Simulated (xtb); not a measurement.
**Geometry relaxation, with input and output: C3H9MoNO3 (part 4 of 4)**

Continued. System: C3H9MoNO3 (MoN(OMe)3). Method: GFN2-xTB (xtb 6.7.1). 

Geometry of the input (Å):
```
Mo -0.0931  -0.0154  -0.1600
N  0.0254  -0.0320  1.5716
O  1.5572  -0.7914  -0.6578
C  2.7073  -1.3951  0.0111
H  2.6195  -1.3048  1.1188
H  3.6824  -0.8473  -0.3447
H  2.8115  -2.5163  -0.2605
O  -0.0197  1.8320  -0.6701
C  -0.0817  3.0874  -0.0698
H  -0.2255  2.9373  0.8964
H  -1.0774  3.5922  -0.4093
H  0.7536  3.5967  -0.3816
O  -1.3317  -0.8359  -0.7049
C  -2.5867  -1.7839  -0.0274
H  -2.5019  -1.5480  1.0503
H  -2.5272  -2.6644  -0.4201
H  -3.4868  -1.1427  -0.4800
```

### Trajectory as extended XYZ, continued
```
17
Properties=species:S:1:pos:R:3 step=10 energy=-767.46611
Mo    0.0144    0.0133   -0.1695
N    -0.0175    0.0182    1.5372
O     1.5780   -0.7949   -0.5772
C     2.7022   -1.3850    0.0014
H     2.6200   -1.3168    1.0994
H     3.6092   -0.8631   -0.3362
H     2.7615   -2.4406   -0.3011
O    -0.0585    1.7622   -0.6231
C    -0.1232    3.0534   -0.0980
H    -0.1727    2.9940    1.0031
H    -1.0175    3.5651   -0.4822
H     0.7713    3.6199   -0.3981
O    -1.4538   -0.9378   -0.6334
C    -2.5345   -1.6407   -0.0964
H    -2.4761   -1.6067    1.0048
H    -2.5003   -2.6873   -0.4375
H    -3.4771   -1.1847   -0.4314
17
Properties=species:S:1:pos:R:3 step=11 energy=-767.46630
Mo    0.0138    0.0133   -0.1673
N    -0.0173    0.0184    1.5395
O     1.5773   -0.7946   -0.5770
C     2.7016   -1.3847    0.0010
H     2.6196   -1.3176    1.0989
H     3.6089   -0.8622   -0.3363
H     2.7620   -2.4401   -0.3027
O    -0.0585    1.7611   -0.6230
C    -0.1234    3.0522   -0.0977
H    -0.1717    2.9939    1.0036
H    -1.0187    3.5634   -0.4824
H     0.7706    3.6183   -0.3998
O    -1.4528   -0.9379   -0.6316
C    -2.5339   -1.6405   -0.0965
H    -2.4774   -1.6045    1.0046
H    -2.4989   -2.6869   -0.4373
H    -3.4758   -1.1831   -0.4342
17
Properties=species:S:1:pos:R:3 step=12 energy=-767.46644
Mo    0.0130    0.0132   -0.1644
N    -0.0169    0.0188    1.5425
O     1.5765   -0.7944   -0.5768
C     2.7011   -1.3843    0.0004
H     2.6189   -1.3188    1.0984
H     3.6084   -0.8604   -0.3362
H     2.7627   -2.4395   -0.3048
O    -0.0588    1.7595   -0.6229
C    -0.1235    3.0506   -0.0978
H    -0.1702    2.9931    1.0033
H    -1.0199    3.5610   -0.4814
H     0.7692    3.6165   -0.4019
O    -1.4513   -0.9385   -0.6297
C    -2.5331   -1.6397   -0.0967
H    -2.4790   -1.6016    1.0043
H    -2.4981   -2.6855   -0.4361
H    -3.4739   -1.1816   -0.4383
17
Properties=species:S:1:pos:R:3 step=13 energy=-767.46651
Mo    0.0130    0.0131   -0.1640
N    -0.0167    0.0189    1.5430
O     1.5765   -0.7944   -0.5767
C     2.7014   -1.3842    0.0002
H     2.6186   -1.3194    1.0984
H     3.6082   -0.8595   -0.3357
H     2.7633   -2.4392   -0.3055
O    -0.0590    1.7591   -0.6229
C    -0.1236    3.0499   -0.0981
H    -0.1694    2.9923    1.0027
H    -1.0202    3.5602   -0.4800
H     0.7685    3.6164   -0.4024
O    -1.4506   -0.9390   -0.6297
C    -2.5332   -1.6389   -0.0969
H    -2.4797   -1.6004    1.0041
H    -2.4986   -2.6848   -0.4349
H    -3.4733   -1.1816   -0.4396
```

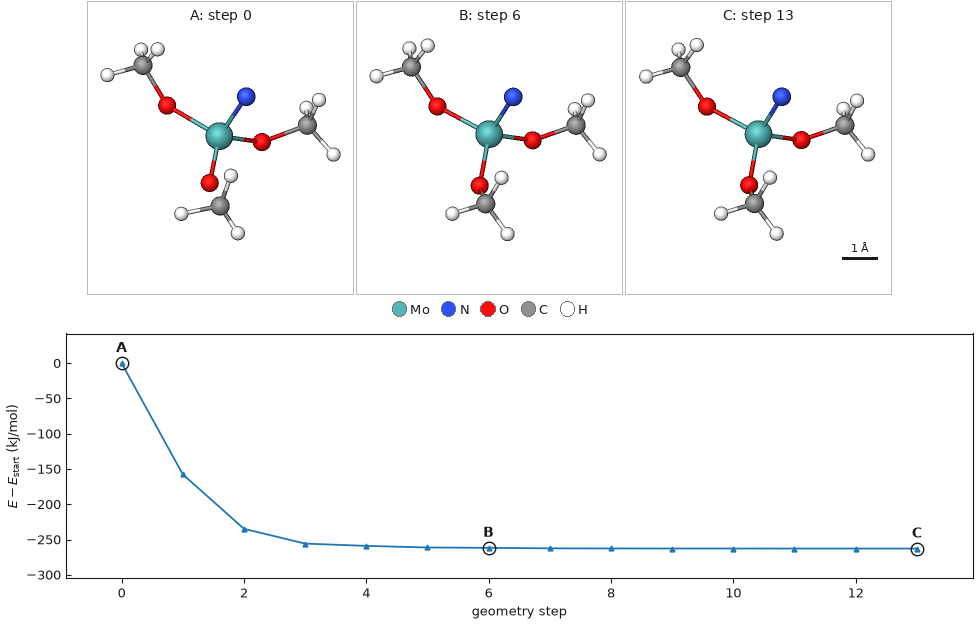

Frames of the relaxation (ball-and-stick view, seen at a tilt) above the curves, on which the letters mark them (steps are counted from 0).

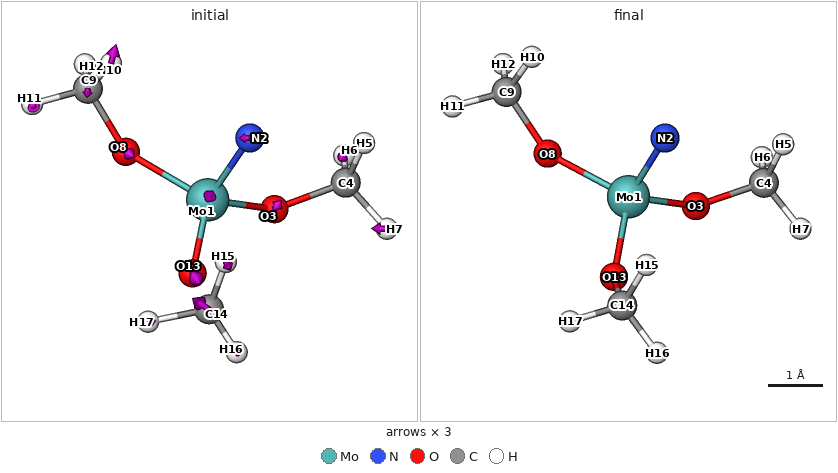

Before (left) and after (right) the relaxation, at one scale (ball-and-stick view, seen at a tilt). The pink arrows give the displacements, magnified 3 times. The largest moves after the best rigid fit, 0.17 Å, are those of O13 and C14. By element the largest moves are O 0.17 Å, C 0.17 Å, H 0.13 Å, Mo 0.11 Å, N 0.07 Å. Distances before and after: O13–C14 1.713 → 1.395 Å, Mo1–O13 1.583 → 1.807 Å, C14–H16 0.966 → 1.100 Å, C9–H10 0.988 → 1.103 Å. Among the angles that change: H15–C14–H16 125.8° → 109.8°, H10–C9–H12 119.4° → 109.7°, N2–Mo1–O13 113.1° → 104.2°. After 13 geometry steps the energy has fallen by 262.8 kJ/mol. (Atoms are counted from 1 in the order of the input.)

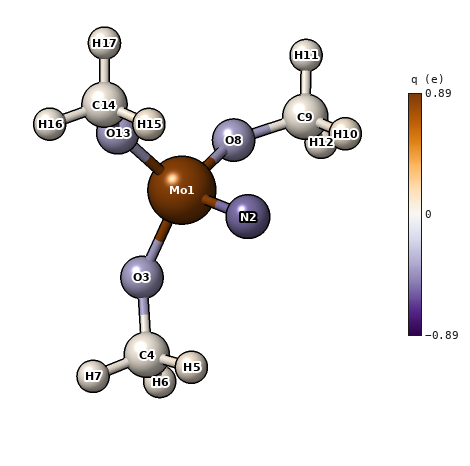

Mulliken charges, as the colour of each atom (ball-and-stick view, seen at a tilt; atoms are numbered from 1 in the order of the input). By element: Mo +0.85, N −0.53, O −0.37, C +0.05 to +0.06 and H +0.06 to +0.09 e.

### Summary

```tsv
quantity	value
outcome	converged
electrons treated	50
total energy	−28.203874 hartree
dispersion energy	−0.011527 hartree
basis functions	47
HOMO	−8.66 eV
LUMO	−5.88 eV
dipole moment	4.67 D
peak memory	0.071 GiB
```

### Notes

Settings noted for this run: method = gfn2-xtb; task = optimise; x = {"model_hessian": "swart"}; opt_level = normal; partner = base.

Time and hardware: the xtb run behind this (17 atoms in its input) needed 0.5 s on one thread of Intel Xeon at 2.5 GHz (Skylake/Cascade Lake). The command was `xtb -I xtb.inp --chrg 0 --uhf 0 --opt normal -P 1 -- start.xyz > start.out 2> xtb.err`. The host was shared with other jobs, which can slow a run.
